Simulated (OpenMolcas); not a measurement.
**Single-point calculation of C4H2N (part 1 of 2)**

The run: single-point calculation of C4H2N (3-cyano propargyl radical), multiplicity 2, SMILES [CH2]C#CC#N. Method and program: CASPT2/ANO-RCC-VDZ, DKH2 (OpenMolcas 26.06).

The geometry comes from this level: GFN2-xTB.

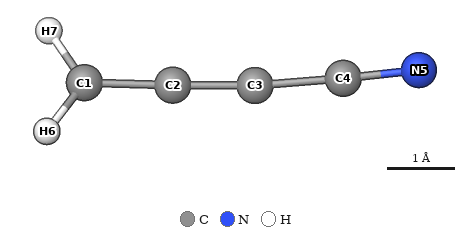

**Figure 1.** The structure as given in the input (ball-and-stick view, seen at an oblique angle; atoms are numbered from 1 in the order of the input). Bond lengths as drawn: C–C 1.24 to 1.34 Å, C–H 1.08 Å and C–N 1.16 Å.

## Input file
```
&gateway
  coord
  input.xyz
  basis
  ANO-RCC-VDZ
  group
  NoSym

&seward

&rasscf
  fileorb
  $CurrDir/step2.RasOrb
  spin
  2
  nactel
  5 0 0
  inactive
  14
  ras2
  5
  orblisting
  Nothing
  orbappear
  Compact

&caspt2
  imaginary
  0.2
```

## File input.xyz
```
7

C     -0.693120     0.997790     1.157290
C     -0.201060     0.236450     0.181880
C      0.283470    -0.466290    -0.716150
C      0.909770    -1.317210    -1.542030
N      1.475690    -2.065690    -2.220060
H     -1.583500     0.711650     1.688520
H     -0.191260     1.903300     1.450560
```

Hardware: 1 thread of AMD EPYC (Zen 3), 16 GiB of memory available, shared host.

Launched with:
```bash
export MOLCAS_MEM=1860
pymolcas step3.input > step3.log
```

## Output
```
--- Start Module: gateway ---

                                              &GATEWAY

                       available to each process: 1.9 GB of memory, 1 thread

++    Symmetry information:
      ---------------------

                    Character Table for C1

                             E
                    a        1  x, y, xy, Rz, z, xz, Ry, yz, Rx, I
--

++    Basis set information:
      ----------------------

      Basis set label: C.ANO-RCC...3S2P.

      Electronic valence basis set:
      ------------------
      Associated Effective Charge   6.000000 au
      Associated Actual Charge      6.000000 au
      Nuclear Model: Point charge

      Shell  nPrim  nBasis  Cartesian Spherical Contaminant
         s      14       3        X
         p       9       2        X

      Basis set label: N.ANO-RCC...3S2P.

      Electronic valence basis set:
      ------------------
      Associated Effective Charge   7.000000 au
      Associated Actual Charge      7.000000 au
      Nuclear Model: Point charge

      Shell  nPrim  nBasis  Cartesian Spherical Contaminant
         s      14       3        X
         p       9       2        X

      Basis set label: H.ANO-RCC...2S.

      Electronic valence basis set:
      ------------------
      Associated Effective Charge   1.000000 au
      Associated Actual Charge      1.000000 au
      Nuclear Model: Point charge

      Shell  nPrim  nBasis  Cartesian Spherical Contaminant
         s       8       2        X
--

++    Molecular structure info:
      -------------------------

                    ************************************************
                    **** Cartesian Coordinates / bohr, angstrom ****
                    ************************************************

     Center  Label                x              y              z                     x              y              z
        1      C1              -1.309807       1.885550       2.186961             -0.693120       0.997790       1.157290
        2      C2              -0.379948       0.446826       0.343703             -0.201060       0.236450       0.181880
        3      C3               0.535681      -0.881160      -1.353327              0.283470      -0.466290      -0.716150
        4      C4               1.719216      -2.489166      -2.914014              0.909770      -1.317210      -1.542030
        5      N5               2.788650      -3.903588      -4.195305              1.475690      -2.065690      -2.220060
        6      H6              -2.992381       1.344824       3.190840             -1.583500       0.711650       1.688520
        7      H7              -0.361429       3.596716       2.741161             -0.191260       1.903300       1.450560

                    ***************************************
                    *    InterNuclear Distances / bohr    *
                    ***************************************

               1 C1            2 C2            3 C3            4 C4            5 N5            6 H6
    1 C1       0.000000
    2 C2       2.516379        0.000000
    3 C3       4.857381        2.341332        0.000000
    4 C4       7.371097        4.862023        2.534203        0.000000
    5 N5       9.541740        7.040506        4.720994        2.187690        0.000000
    6 H6       2.032539        3.967039        6.168605        8.612078       10.748084        0.000000
    7 H7       2.033383        3.958529        6.133597        8.564348       10.690750        3.492154

               7 H7
    7 H7       0.000000

                    *******************************************
                    *    InterNuclear Distances / angstrom    *
                    *******************************************

               1 C1            2 C2            3 C3            4 C4            5 N5            6 H6
    1 C1       0.000000
    2 C2       1.331610        0.000000
    3 C3       2.570415        1.238980        0.000000
    4 C4       3.900617        2.572872        1.341042        0.000000
    5 N5       5.049271        3.725675        2.498242        1.157675        0.000000
    6 H6       1.075573        2.099266        3.264285        4.557315        5.687641        0.000000
    7 H7       1.076020        2.094763        3.245760        4.532058        5.657301        1.847968

               7 H7
    7 H7       0.000000

                    **************************************
                    *    Valence Bond Angles / degree    *
                    **************************************
                          Atom centers                 Phi
                      2 C2       1 C1       6 H6       121.04
                      2 C2       1 C1       7 H7       120.56
                      6 H6       1 C1       7 H7       118.38
                      1 C1       2 C2       3 C3       178.66
                      2 C2       3 C3       4 C4       171.46
                      3 C3       4 C4       5 N5       177.76

           ***************************************************************
           *              Valence Dihedral Angles / degree               *
           ***************************************************************
                    Atom centers                       Phi1     Phi2     Theta
           3 C3       2 C2       1 C1       6 H6        178.66   121.04  -140.36
           3 C3       2 C2       1 C1       7 H7        178.66   120.56    37.96
           1 C1       2 C2       3 C3       4 C4        178.66   171.46    51.19
           2 C2       3 C3       4 C4       5 N5        171.46   177.76    -7.26
--

            Nuclear Potential Energy            115.92087933 au

--- Stop Module: gateway /rc=_RC_ALL_IS_WELL_ ---

--- Start Module: seward ---

                                              &SEWARD

                       available to each process: 1.9 GB of memory, 1 thread

               SEWARD will generate:
                  Multipole Moment integrals up to order  2
                  Kinetic Energy integrals
                  Nuclear Attraction integrals (point charge)
                  One-Electron Hamiltonian integrals
                  Velocity integrals
                  Relativistic Douglas-Kroll-Hess integrals:
                    - Parametrization         : EXP
                    - DKH order of Hamiltonian: 2
                    - DKH order of Properties : 0
                         - multipole moment operators
                         - electric potential operators
                         - contact operators
                  Orbital angular momentum around (  0.6631  -0.9706  -1.1498 )
                  Velocity quadrupole around (  0.6631  -0.9706  -1.1498 )
                  Atomic mean-field integrals
                  Two-Electron Repulsion integrals

                   Integrals are discarded if absolute value <: 1.00E-14
                   Integral cutoff threshold is set to       <: 1.00E-16

            Nuclear Potential Energy            115.92087933 au

      Basis set specifications :
      Symmetry species         a
      Basis functions           49

--- Stop Module: seward /rc=_RC_ALL_IS_WELL_ ---
--- Module seward spent 2 seconds ---

--- Start Module: rasscf ---

                                              &RASSCF

                       available to each process: 1.9 GB of memory, 1 thread

      Header of the ONEINT file:
      --------------------------

      OrdInt status: non-squared

      Cartesian coordinates in angstrom:
      -----------------------------------------------------
      No.  Label        X            Y            Z
      -----------------------------------------------------
       1   C1        -0.69312000   0.99779000   1.15729000
       2   C2        -0.20106000   0.23645000   0.18188000
       3   C3         0.28347000  -0.46629000  -0.71615000
       4   C4         0.90977000  -1.31721000  -1.54203000
       5   N5         1.47569000  -2.06569000  -2.22006000
       6   H6        -1.58350000   0.71165000   1.68852000
       7   H7        -0.19126000   1.90330000   1.45056000
      -----------------------------------------------------
      Nuclear repulsion energy =  115.92087933

++    Wave function specifications:
      -----------------------------

      Number of closed shell electrons          28
      Number of electrons in active shells       5
      Max number of holes in RAS1 space          0
      Max nr of electrons in RAS3 space          0
      Number of inactive orbitals               14
      Number of active orbitals                  5
      Number of secondary orbitals              30
      Spin quantum number                      0.5
      State symmetry                             1
--

++    Orbital specifications:
      -----------------------

      Symmetry species                           1
                                                 a
      Frozen orbitals                            0
      Inactive orbitals                         14
      Active orbitals                            5
      RAS1 orbitals                              0
      RAS2 orbitals                              5
      RAS3 orbitals                              0
      Secondary orbitals                        30
      Deleted orbitals                           0
      Number of basis functions                 49
--

++    CI expansion specifications:
      ----------------------------

      Number of CSFs                            75
      Number of determinants                   100
      Number of root(s) required                 1
      Root chosen for geometry opt.              1
      CI root used                               1

      highest root included in the CI            1
      max. size of the explicit Hamiltonian     75
--

++    Optimization specifications:
      ----------------------------

      RASSCF algorithm: Conventional
      Maximum number of macro iterations       200
      Maximum number of SX iterations          100
      Threshold for RASSCF energy            1.000E-08
      Threshold for max MO rotation          1.000E-01
      Threshold for max BLB element          1.000E-04
      Level shift parameter                  5.000E-01
      Make Quasi-Newton update
--

      The MO-coefficients are taken from the file:
      step2.RasOrb
      Title: RASSCF average (pseudo-natural) orbitals

      Total molecular charge    0.00

      ************************************************************************************************************************
      *                                            Wave function control section                                             *
      ************************************************************************************************************************

                                         RASSCF iterations: Energy and convergence statistics
                                         ----------------------------------------------------

          iter iter root      energy       change     param      element    value   shift minimum  type update hh:mm:ss
 Nr of preliminary CI iterations:   1
        1   1    4    1  -207.09154088    0.00E+00   1.60E-05    9  45 1  8.55E-06   0.25   0.00    SX    NO    0:00:00
        2   1    3    1  -207.09154088   -6.41E-10   1.41E-05   14  23 1 -2.61E-06   0.25   0.00    SX    NO    0:00:00
        3   1    3    1  -207.09154088   -3.05E-10   1.26E-05   14  23 1 -2.55E-06   0.25   0.00    SX    NO    0:00:00
        4   1    3    1  -207.09154088   -2.19E-10   1.12E-05    7  16 1  1.69E-06   0.25   0.00    SX    NO    0:00:00
      Convergence after  4 iterations
        5   1    3    1  -207.09154088   -1.58E-10   1.12E-05    7  16 1  1.51E-06   0.25   0.00    SX    NO    0:00:00
```
